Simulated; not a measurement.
## I(V) of Cr(100) / 5 layers LiH / Pt(100)

Aim: the current through Cr(100) / 5 layers LiH / Pt(100) against voltage, with the density solved under bias.

Method: plane-wave DFT, PBE+D3(BJ), PAW files; relaxation of a short slab with its lowest layers held; PAW set soft_1, in the first sound run; inputs show where later runs differ.

## Step 1: The starting structure

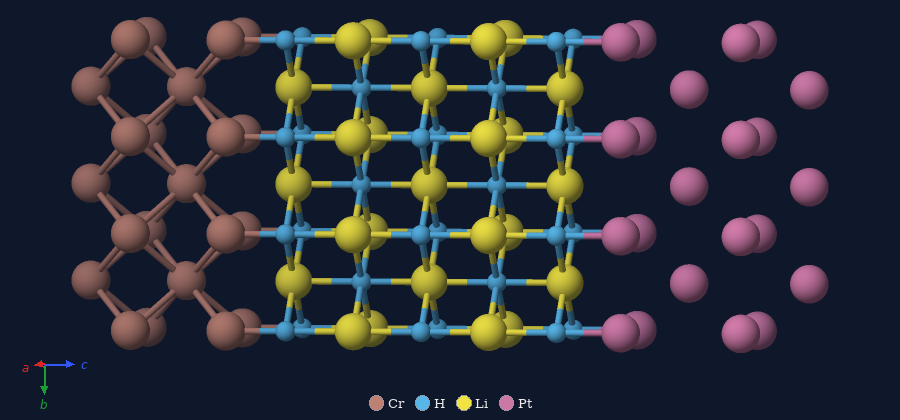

Start, viewed from the side, with the c axis across the page; chromium pink, hydrogen blue, lithium yellow, platinum pink. 1×3×1 cells are drawn. Some periodic images of atoms are drawn too.

The cell holds 18 atoms: 4 Cr, 5 H, 5 Li and 4 Pt. Its edges and angles: a = 2.884 Å, b = 2.884 Å, c = 36.676 Å, α = 90.0°, β = 90.0°, γ = 90.0°. It derives from LiH and Cr and Pt. Vacuum lies along c.

## Step 2: Relaxing the junction's middle

The distances at the junction aren't known in advance. A short slab of four layers a side finds them cheaply; its lowest layers are held. D3(BJ) dispersion is added in case the barrier binds weakly; it also acts between the metal's atoms, where it tends to overbind.

Input file input.yaml:

```yaml
crystal:
  lattice:
    - [2.8839, 0.0, 0.0]
    - [0.0, 2.8839, 0.0]
    - [0.0, 0.0, 36.6757678236]
  atoms:
    - { symbol: Cr, position: [0.5, 0.5, 0.163595757] }
    - { symbol: Cr, position: [0.0, 0.0, 0.2029119073] }
    - { symbol: Cr, position: [0.5, 0.5, 0.2422280576] }
    - { symbol: Cr, position: [0.0, 0.0, 0.2815442079] }
    - { symbol: H, position: [0.0, 0.0, 0.3305892705] }
    - { symbol: Li, position: [0.5, 0.5, 0.3305892705] }
    - { symbol: H, position: [0.5, 0.5, 0.3863148194] }
    - { symbol: Li, position: [0.0, 0.0, 0.3863148194] }
    - { symbol: H, position: [0.0, 0.0, 0.4420403682] }
    - { symbol: Li, position: [0.5, 0.5, 0.4420403682] }
    - { symbol: H, position: [0.5, 0.5, 0.4977659171] }
    - { symbol: Li, position: [0.0, 0.0, 0.4977659171] }
    - { symbol: H, position: [0.0, 0.0, 0.5534914659] }
    - { symbol: Li, position: [0.5, 0.5, 0.5534914659] }
    - { symbol: Pt, position: [0.0, 0.0, 0.6062937875] }
    - { symbol: Pt, position: [0.5, 0.5, 0.6557313132] }
    - { symbol: Pt, position: [0.0, 0.0, 0.7051688389] }
    - { symbol: Pt, position: [0.5, 0.5, 0.7546063645] }
kpoints:
  mp_grid: { grid: [9, 9, 1] }
hamiltonian:
  xc: pbe
  dispersion: d3bj
  pseudopotentials: { kind: paw, paw: { folder: soft_1 } }
scf:
  occupations: { method: fermi_dirac, width: 0.1 }
relax:
  f_tol: 0.03
  max_steps: 80
  constraints: [{ sites: [0, 1] }]
output:
  write_potential: true
  write_density: true
  volumetric_format: npy
```

Run with:

```bash
dft run input.yaml --threads 4 --pin off --max-ram 15360MiB --backend cpu --events-out ev --progress --plain --runs-dir out
```

Numbers of over 12 decimals in the logs are rounded to 6 here.

The log of the run:

```text
Engine: dft, aarch64-unknown-linux-gnu
Pseudopotentials: kind: paw
Pseudopotential: Cr, paw, valence charge 14, recommended cutoff 420 eV (normal), soft_1/Cr.paw
Pseudopotential: H, paw, valence charge 1, recommended cutoff 420 eV (normal), soft_1/H.paw
Pseudopotential: Li, paw, valence charge 3, recommended cutoff 420 eV (normal), soft_1/Li.paw
Pseudopotential: Pt, paw, valence charge 18, recommended cutoff 420 eV (normal), soft_1/Pt.paw
Functional definition: PBE
  parameter kappa = 0.804
  parameter beta = 0.066725
  exchange = pbe_x(kappa = kappa, mu = beta*pi^2/3)
  correlation = pbe_c(beta = beta)
Crystal: 18 atoms, lattice volume = 305.028 Å³
Basis set: ecut = 420 eV, 5927 PW (Γ), exchange–correlation on 40×40×500 points (8 copies of the dense FFT grid, shifted against one another)
Bands: 92, of which v1, the nominal top of the filled ones, is band 74 counted from 1 (73 counted from 0)
Symmetry: 8 space group operations
Space group: P4mm (ITA 99), of the structure as read, at distance tolerance 6.7e-5 Å
k-points: 15 of 81
Non-local potential: Cr, projectors of the file, l = 0: 3, l = 1: 2, l = 2: 3, l = 3: 1
Non-local potential: H, projectors of the file, l = 0: 2, l = 1: 1
Non-local potential: Li, projectors of the file, l = 0: 3, l = 1: 2, l = 2: 1
Non-local potential: Pt, projectors of the file, l = 0: 3, l = 1: 2, l = 2: 2, l = 3: 1
PAW form: soft (Blöchl's): semilocal exchange-correlation on the pseudo side does not see the compensation charge
PAW one-centre angular grid: Cr, 590 points (default); XC on 64 Gauss nodes
PAW one-centre angular grid: H, 110 points (default); XC on 64 Gauss nodes
PAW one-centre angular grid: Li, 110 points (default); XC on 96 Gauss nodes
PAW one-centre angular grid: Pt, 590 points (default); XC on 64 Gauss nodes
Initial density: superposition of atomic densities (neutral atoms: chi_scale 0, normalization atom)
Initial wavefunctions: pseudopotential atomic-orbital guess
Functional: x = pbe(κ = 0.804, μ = 0.219515), c = pbe(β = 0.066725)
SCF iter   1: F=—  HF=-64735.798270 eV  |F-HF|=—  |Δ(HF+E_count)|=         —  Δρ=1.45e-1  dr2=1.37e3  ethr=3.10e-3  ⟨swp⟩=9.7  Hψ=6421  notcnv=0
preconditioner: auto → LDOS  [metal: Δε(μ)=0.019 eV  Ē_g=5.035 eV  σ=0.100 eV  W_gap=0.05  n_scr=80 (ndim 8)  ℏωp=18.3 eV  f_vac=0.319  D(μ)=11.86/eV (n_scr^D=98)  β→1.0]
SCF iter   2: F=—  HF=-64742.319808 eV  |F-HF|=—  |Δ(HF+E_count)|=    6.52e0  Δρ=2.18e-1  dr2=4.18e2  ethr=3.10e-3  ⟨swp⟩=4.6  Hψ=3762  notcnv=0
SCF iter   3: F=—  HF=-64719.684690 eV  |F-HF|=—  |Δ(HF+E_count)|=    2.26e1  Δρ=5.25e-2  dr2=5.27e1  ethr=3.10e-3  ⟨swp⟩=3.4  Hψ=3499  notcnv=0  defer=3
SCF iter   4: F=—  HF=-64718.192663 eV  |F-HF|=—  |Δ(HF+E_count)|=    1.49e0  Δρ=2.58e-2  dr2=1.60e1  ethr=3.10e-3  ⟨swp⟩=2.7  Hψ=2982  notcnv=0  defer=8
SCF iter   5: F=—  HF=-64718.046535 eV  |F-HF|=—  |Δ(HF+E_count)|=   1.46e-1  Δρ=1.07e-2  dr2=4.68e0  ethr=3.10e-3  ⟨swp⟩=2.9  Hψ=2413  notcnv=0  defer=11
SCF iter   6: F=—  HF=-64718.033797 eV  |F-HF|=—  |Δ(HF+E_count)|=   1.27e-2  Δρ=3.96e-3  dr2=1.55e-1  ethr=3.10e-3  ⟨swp⟩=2.1  Hψ=1616  notcnv=0  defer=11
SCF iter   7: F=—  HF=-64718.026664 eV  |F-HF|=—  |Δ(HF+E_count)|=   7.13e-3  Δρ=4.15e-3  dr2=1.41e-1  ethr=1.05e-4  ⟨swp⟩=2.3  Hψ=2236  notcnv=0  defer=6
SCF iter   8: F=—  HF=-64718.023851 eV  |F-HF|=—  |Δ(HF+E_count)|=   2.81e-3  Δρ=1.81e-3  dr2=3.19e-2  ethr=9.55e-5  ⟨swp⟩=1.5  Hψ=1639  notcnv=0  defer=6
SCF iter   9: F=—  HF=-64718.023407 eV  |F-HF|=—  |Δ(HF+E_count)|=   4.44e-4  Δρ=8.01e-4  dr2=9.62e-3  ethr=2.15e-5  ⟨swp⟩=1.3  Hψ=1404  notcnv=0  defer=6
SCF iter  10: F=—  HF=-64718.022862 eV  |F-HF|=—  |Δ(HF+E_count)|=   5.45e-4  Δρ=3.46e-4  dr2=3.00e-3  ethr=6.50e-6  ⟨swp⟩=1.5  Hψ=1460  notcnv=0  defer=6
SCF iter  11: F=—  HF=-64718.022857 eV  |F-HF|=—  |Δ(HF+E_count)|=   4.54e-6  Δρ=1.42e-4  dr2=1.97e-4  ethr=2.03e-6  ⟨swp⟩=1.8  Hψ=1473  notcnv=0  defer=6
SCF iter  12: F=-64718.022843 eV  HF=-64718.022857 eV  |F-HF|=1.35e-5  |Δ(HF+E_count)|=   3.99e-7  Δρ=5.26e-5  dr2=1.69e-5  ethr=1.52e-8  ⟨swp⟩=10.8  Hψ=11658  notcnv=0
SCF 1 converged in 12 iterations: F = -64718.022843 eV  dr2 = 1.69e-5
  greatest PAW one-centre occupation: 1.000 electrons in one spin orbital (limit 2), on the Cr atom at site 1 (counted from 0), in its partial waves of l = 0
relax step   1: F+E_penalty+E_count = -64718.02284334 eV  Δ(F+E_penalty+E_count) = +0.000e0 eV  max|allowed force component| = 2.037e0 eV/Å  Δτ_max = 0.0000 Å  (12 SCF iters, dr2 threshold 2.25e-5 eV, accepted)
Initial density: handed on by an earlier stage of this run
Initial wavefunctions: those handed on with the density
iter 1 solved again at ethr=3.10e-4 eV; its pass at ethr=3.10e-3 eV (dr2=4.59e-1 eV) is discarded
SCF iter   1: F=—  HF=-64718.459140 eV  |F-HF|=—  |Δ(HF+E_count)|=         —  Δρ=1.10e-2  dr2=4.69e-1  ethr=3.10e-4  ⟨swp⟩=1.1  Hψ=4775  notcnv=0  defer=6
preconditioner: auto → LDOS  [metal: Δε(μ)=0.027 eV  Ē_g=4.899 eV  σ=0.100 eV  W_gap=0.07  n_scr=80 (ndim 8)  ℏωp=18.3 eV  f_vac=0.321  D(μ)=15.31/eV (n_scr^D=134)  β→1.0]
SCF iter   2: F=—  HF=-64718.432442 eV  |F-HF|=—  |Δ(HF+E_count)|=   2.67e-2  Δρ=7.12e-3  dr2=2.80e-1  ethr=3.10e-4  ⟨swp⟩=2.4  Hψ=2477  notcnv=0  defer=6
SCF iter   3: F=—  HF=-64718.408485 eV  |F-HF|=—  |Δ(HF+E_count)|=   2.40e-2  Δρ=3.13e-3  dr2=4.96e-2  ethr=1.89e-4  ⟨swp⟩=2.0  Hψ=2358  notcnv=0  defer=6
SCF iter   4: F=—  HF=-64718.404519 eV  |F-HF|=—  |Δ(HF+E_count)|=   3.97e-3  Δρ=1.23e-3  dr2=6.38e-3  ethr=3.35e-5  ⟨swp⟩=2.0  Hψ=2069  notcnv=0  defer=6
SCF iter   5: F=—  HF=-64718.404025 eV  |F-HF|=—  |Δ(HF+E_count)|=   4.95e-4  Δρ=4.03e-4  dr2=1.42e-3  ethr=4.31e-6  ⟨swp⟩=2.0  Hψ=1637  notcnv=0  defer=6
SCF iter   6: F=—  HF=-64718.403957 eV  |F-HF|=—  |Δ(HF+E_count)|=   6.81e-5  Δρ=1.74e-4  dr2=2.65e-4  ethr=9.61e-7  ⟨swp⟩=2.0  Hψ=1677  notcnv=0  defer=6
SCF iter   7: F=-64718.403898 eV  HF=-64718.403954 eV  |F-HF|=5.55e-5  |Δ(HF+E_count)|=   2.71e-6  Δρ=7.72e-5  dr2=6.02e-5  ethr=6.76e-8  ⟨swp⟩=10.9  Hψ=11576  notcnv=0
SCF 2 converged in 7 iterations: F = -64718.403898 eV  dr2 = 6.02e-5
  greatest PAW one-centre occupation: 1.000 electrons in one spin orbital (limit 2), on the Cr atom at site 2 (counted from 0), in its partial waves of l = 0
relax step   2: F+E_penalty+E_count = -64718.40389827 eV  Δ(F+E_penalty+E_count) = -3.811e-1 eV  max|allowed force component| = 8.226e-1 eV/Å  Δτ_max = 0.1946 Å  (7 SCF iters, dr2 threshold 1.00e-4 eV, accepted)
SCF iter   1: F=—  HF=-64718.617081 eV  |F-HF|=—  |Δ(HF+E_count)|=         —  Δρ=2.09e-2  dr2=1.74e1  ethr=3.10e-3  ⟨swp⟩=4.8  Hψ=3709  notcnv=0  defer=4
[...]
SCF iter   8: F=-64718.476779 eV  HF=-64718.476786 eV  |F-HF|=6.91e-6  |Δ(HF+E_count)|=   6.58e-7  Δρ=2.36e-5  dr2=8.15e-6  ethr=2.86e-8  ⟨swp⟩=11.5  Hψ=11940  notcnv=0
WARN: dispersion: an atom stands within reach of a switch of its C6 between two reference coordination numbers of its element: through that C6 alone, e_disp changes by 0.025 eV or more while the distances to its neighbours run over a stretch of 0.05 Å that contains this geometry (sites counted from 0 in the run's list of atoms or, in a supercell that it derives, in that cell's: here a list of 18) — site 0 (Cr): coordination number 6.664 (about 6.22 to 7.11 with every neighbour 0.05 Å farther or nearer), switch near 6.223 between the references 10.619 (weight 1.00) and 1.827 (weight 0.00), e_disp changing by some 0.10 eV. [rest of the remark cut]
SCF 3 converged in 8 iterations: F = -64718.476779 eV  dr2 = 8.15e-6
relax step   3: F+E_penalty+E_count = -64718.47677911 eV  Δ(F+E_penalty+E_count) = -7.288e-2 eV  max|allowed force component| = 9.343e-1 eV/Å  Δτ_max = 0.1922 Å  (8 SCF iters, dr2 threshold 4.23e-5 eV, accepted)
[...]
relax step   4: F+E_penalty+E_count = -64718.55446784 eV  Δ(F+E_penalty+E_count) = -7.769e-2 eV  max|allowed force component| = 2.355e-1 eV/Å  Δτ_max = 0.2000 Å  (7 SCF iters, dr2 threshold 1.00e-4 eV, accepted)
[...]
relax step   5: F+E_penalty+E_count = -64718.59151748 eV  Δ(F+E_penalty+E_count) = -3.705e-2 eV  max|allowed force component| = 1.761e-1 eV/Å  Δτ_max = 0.1932 Å  (10 SCF iters, dr2 threshold 3.52e-6 eV, accepted)
[...]
relax step   6: F+E_penalty+E_count = -64718.62333725 eV  Δ(F+E_penalty+E_count) = -3.182e-2 eV  max|allowed force component| = 1.000e-1 eV/Å  Δτ_max = 0.1956 Å  (9 SCF iters, dr2 threshold 1.97e-6 eV, accepted)
[...]
relax step   7: F+E_penalty+E_count = -64718.63861592 eV  Δ(F+E_penalty+E_count) = -1.528e-2 eV  max|allowed force component| = 9.695e-2 eV/Å  Δτ_max = 0.1953 Å  (9 SCF iters, dr2 threshold 3.23e-6 eV, accepted)
[...]
relax step   8: F+E_penalty+E_count = -64718.63975124 eV  Δ(F+E_penalty+E_count) = -1.135e-3 eV  max|allowed force component| = 2.383e-2 eV/Å  Δτ_max = 0.0508 Å  (8 SCF iters, dr2 threshold 3.03e-6 eV, accepted)
iter 1 solved again at ethr=1.27e-9 eV; its pass at ethr=3.10e-3 eV (dr2=1.88e-6 eV) is discarded
SCF iter   1: F=—  HF=-64718.639716 eV  |F-HF|=—  |Δ(HF+E_count)|=         —  Δρ=1.10e-5  dr2=1.90e-6  ethr=1.27e-9  ⟨swp⟩=1.1  Hψ=3301  notcnv=0  defer=7
preconditioner: auto → LDOS  [metal: Δε(μ)=0.012 eV  Ē_g=5.028 eV  σ=0.100 eV  W_gap=0.03  n_scr=80 (ndim 8)  ℏωp=18.3 eV  f_vac=0.345  D(μ)=15.32/eV (n_scr^D=134)  β→1.0]
SCF iter   2: F=—  HF=-64718.639753 eV  |F-HF|=—  |Δ(HF+E_count)|=   3.70e-5  Δρ=9.74e-6  dr2=8.27e-7  ethr=1.27e-9  ⟨swp⟩=2.0  Hψ=2207  notcnv=0  defer=7
SCF iter   3: F=—  HF=-64718.639753 eV  |F-HF|=—  |Δ(HF+E_count)|=   6.80e-8  Δρ=4.81e-6  dr2=3.02e-7  ethr=5.59e-10  ⟨swp⟩=2.0  Hψ=2199  notcnv=0  defer=7
SCF iter   4: F=-64718.639753 eV  HF=-64718.639753 eV  |F-HF|=3.44e-8  |Δ(HF+E_count)|=   3.08e-8  Δρ=2.12e-6  dr2=5.76e-8  ethr=6.76e-11  ⟨swp⟩=8.7  Hψ=9331  notcnv=0
SCF 9 converged in 4 iterations: F = -64718.639753 eV  dr2 = 5.76e-8
relax step   9: F+E_penalty+E_count = -64718.63975293 eV  Δ(F+E_penalty+E_count) = -1.682e-6 eV  max|allowed force component| = 2.385e-2 eV/Å  Δτ_max = 0.0000 Å  (4 SCF iters, accepted)
NSCF: frozen V_eff on 15 k-points
the band table was solved once a step of the walk had ended and its energy, with any forces and stress, was formed, with the checks that follow a solve (6108 applications of the Hamiltonian). They found nothing against the state; the energy, forces and stress were not computed again (output.eigenvalues in the input reference)
WARN: The output density's exchange-correlation potential varies sharply where the density is thin. Do not read a vacuum level from v_tot or v_xc, or from such a field of the output density. On a cell that repeats whose density bears no net charge and no dipole along the vacuum's axis use v_es (v_loc + v_h of the components); under efield.dipole_correction with no amplitude use v_es + v_field, which holds any externa [...]
SCF converged after 4 iterations
Free energy (F): -64718.639753 eV
Harris-Foulkes:  -64718.639753 eV  (|F-HF|=3.44e-8)
Internal energy: -64718.154486 eV  (E = F + TS)
E sigma→0 (E₀):  -64718.397119 eV
Entropy (-TS):   -0.485267 eV (-26.959 meV/atom)
Fermi energy:    6.469647 eV
--- Per-component energies (eV) ---
  E_band       = -3371.813510
  E_kinetic    = 3748.019830
  E_local      = -169343.991191  (includes V_loc(G=0)·N_el)
  E_nonlocal   = 892.866309
  E_hartree    = 82782.890674
  E_xc         = -1480.554172
  E_vxc        = -1788.515540  (∫ρ·V_xc dr)
  E_paw        = -42936.258407  (= ΣΔE_a)
  E_vpaw       = -2445.943722  (= ΣTr[D̂ρ^β])
  E_aug_tail   = 0.004567  (compensation charges beyond the density's cutoff)
  E_ewald      = 61624.564543
  E_disp       = -5.696638  (pairwise vdW)
  E_smearing   = -0.485267  (= −TS)
  E_closure    = 0.000000  (closes the sum)
  Σ components = -64718.639753   (vs F -64718.639753, Δ=0.00e0)
--- Forces (eV/Å), atoms counted from 1 ---
  atom   1  Cr     0.00000000     0.00000000     1.83052797
  atom   2  Cr    -0.00000000     0.00000000    -1.82239105
  atom   3  Cr    -0.00000000     0.00000000    -0.01473434
  atom   4  Cr    -0.00000000     0.00000000    -0.00225390
  atom   5  H     -0.00000000     0.00000000    -0.01836301
  atom   6  Li     0.00000000     0.00000000     0.01264444
  atom   7  H     -0.00000000     0.00000000     0.00155111
  atom   8  Li    -0.00000000     0.00000000     0.00380690
  atom   9  H      0.00000000     0.00000000     0.02385486
  atom  10  Li     0.00000000     0.00000000    -0.00589256
  atom  11  H      0.00000000     0.00000000     0.00510860
  atom  12  Li     0.00000000     0.00000000    -0.01553320
  atom  13  H      0.00000000     0.00000000     0.01417454
  atom  14  Li     0.00000000     0.00000000     0.00914952
  atom  15  Pt     0.00000000     0.00000000    -0.01919703
  atom  16  Pt     0.00000000     0.00000000    -0.00483012
  atom  17  Pt    -0.00000000     0.00000000     0.00075088
  atom  18  Pt     0.00000000     0.00000000     0.00160814
  max |Σ_I F_I| component: 1.83e-5 eV/Å
--- Band table (eV; the first three rows and the last of 15) ---
  k-point 0: bands = [... 70 lower, 5.9196, 6.2193, 6.3125, 6.3125, 6.3263, 6.4463, 6.5149, 6.5149, ... 14 higher]
  k-point 1: bands = [... 70 lower, 5.8486, 6.1097, 6.3388, 6.3481, 6.4456, 6.4994, 6.5453, 6.6330, ... 14 higher]
  k-point 2: bands = [... 70 lower, 5.5814, 6.0011, 6.2980, 6.3642, 6.3671, 6.4430, 6.6652, 6.9781, ... 14 higher]
  k-point 14: bands = [... 70 lower, 6.6974, 6.7844, 6.8417, 6.9662, 7.3571, 7.5142, 7.6479, 7.8293, ... 14 higher]
--- Relaxed structure (9 steps of the walk, 9 accepted, 0 SCFs on fresh bases) ---
  F+E_penalty+E_count = -64718.63975293 eV   max|allowed force component| = 2.385e-2 eV/Å
  atoms:
    - { symbol: Cr, position: [0.5, 0.5, 0.163595757] }
    - { symbol: Cr, position: [0.0, 0.0, 0.202912] }
    - { symbol: Cr, position: [0.5, 0.5, 0.243212] }
    - { symbol: Cr, position: [0, 0.0, 0.276155] }
    - { symbol: H, position: [0, 0.0, 0.324555] }
    - { symbol: Li, position: [0.5, 0.5, 0.323981] }
    - { symbol: H, position: [0.5, 0.5, 0.375916] }
    - { symbol: Li, position: [0, 0.0, 0.375665] }
    - { symbol: H, position: [0, 0.0, 0.427863] }
    - { symbol: Li, position: [0.5, 0.5, 0.427664] }
    - { symbol: H, position: [0.5, 0.5, 0.480788] }
    - { symbol: Li, position: [0, 0.0, 0.479261] }
    - { symbol: H, position: [0, 0.0, 0.531829] }
    - { symbol: Li, position: [0.5, 0.5, 0.534070] }
    - { symbol: Pt, position: [0, 0.0, 0.577007] }
    - { symbol: Pt, position: [0.5, 0.5, 0.630386] }
    - { symbol: Pt, position: [0, 0.0, 0.680980] }
    - { symbol: Pt, position: [0.5, 0.5, 0.730580] }
```

The job ended after 2.1 min (4 threads of Arm Neoverse V1, shared host; peak memory 1 GiB; 8.1 min of CPU time).

This run has no spin polarisation, although Cr can carry a moment.

Relaxation path:

```
step  energy less that of the first step (eV)  largest force component (eV/Å)
   1                                   0.0000                          2.0371
   2                                  -0.3811                          0.8226
   3                                  -0.4539                          0.9343
   4                                  -0.5316                          0.2355
   5                                  -0.5687                          0.1761
   6                                  -0.6005                          0.1000
   7                                  -0.6158                          0.0970
   8                                  -0.6169                          0.0238
   9                                  -0.6169                          0.0239
```

Forces are held to the 8 operations that the run works with; a distortion that breaks them can't arise in this run.

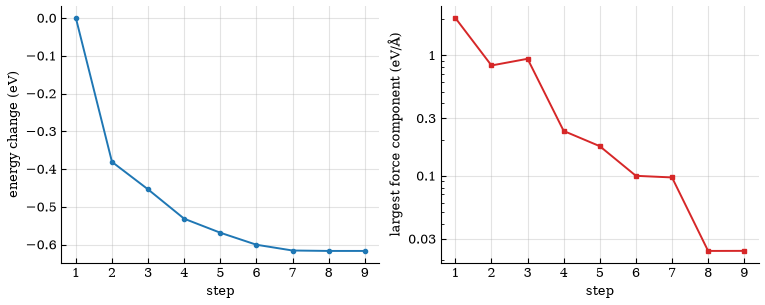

Energy and largest force along the relaxation.

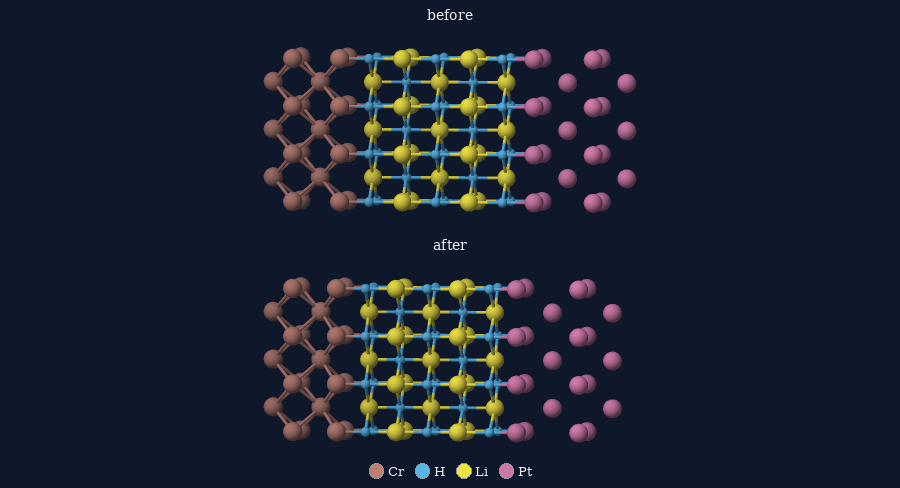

Before and after, at one scale.

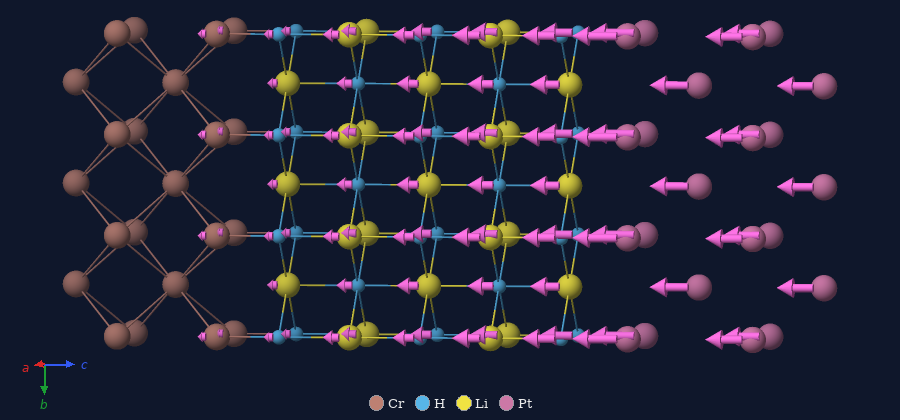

Displacements in the relaxation, exaggerated; the longest in the cell stands for 1.07 Å. 1×3×1 cells are drawn. Some periodic images of atoms are drawn too.

The atoms that moved most (Å):

```
atom     dx     dy      dz  length
Pt15  0.000  0.000  -1.074   1.074
Pt16  0.000  0.000  -0.930   0.930
Pt17  0.000  0.000  -0.887   0.887
Pt18  0.000  0.000  -0.881   0.881
 H13  0.000  0.000  -0.794   0.794
Li14  0.000  0.000  -0.712   0.712
Li12  0.000  0.000  -0.679   0.679
 H11  0.000  0.000  -0.623   0.623
```

Final coordinates:

```cif
data_structure
_symmetry_space_group_name_H-M 'P 1'
_symmetry_Int_Tables_number 1
_cell_length_a 2.8839
_cell_length_b 2.8839
_cell_length_c 36.6758
_cell_angle_alpha 90.000
_cell_angle_beta 90.000
_cell_angle_gamma 90.000
_cell_volume 305.03
loop_
_atom_site_label
_atom_site_type_symbol
_atom_site_fract_x
_atom_site_fract_y
_atom_site_fract_z
_atom_site_occupancy
Cr1 Cr 0.50000 0.50000 0.16360 1
Cr2 Cr 0.00000 0.00000 0.20291 1
Cr3 Cr 0.50000 0.50000 0.24321 1
Cr4 Cr 0.00000 0.00000 0.27616 1
H5 H 0.00000 0.00000 0.32455 1
Li6 Li 0.50000 0.50000 0.32398 1
H7 H 0.50000 0.50000 0.37592 1
Li8 Li 0.00000 0.00000 0.37567 1
H9 H 0.00000 0.00000 0.42786 1
Li10 Li 0.50000 0.50000 0.42766 1
H11 H 0.50000 0.50000 0.48079 1
Li12 Li 0.00000 0.00000 0.47926 1
H13 H 0.00000 0.00000 0.53183 1
Li14 Li 0.50000 0.50000 0.53407 1
Pt15 Pt 0.00000 0.00000 0.57701 1
Pt16 Pt 0.50000 0.50000 0.63039 1
Pt17 Pt 0.00000 0.00000 0.68098 1
Pt18 Pt 0.50000 0.50000 0.73058 1
```

Numbers from this step:

```
free energy             : -64718.6398 eV
energy at zero smearing : -64718.3971 eV
Fermi energy            : 6.470 eV
```

One spacing between layers goes from 1.94 Å at the start to 1.57 Å. The largest force component on a free atom ends at 0.024 eV/Å, under the tolerance of 0.03, after 9 steps.

[end of part 1 of 2]

[Logs are printed without paths, hosts, clocks, repeated set-up lines and the standing remarks that a program may print on its own settings, such as how far it seeks lower states.]

[Hosts, paths, dates, database ids (printed as entryN), source tags and the programs' standing remarks are cut or masked in the printed files.]
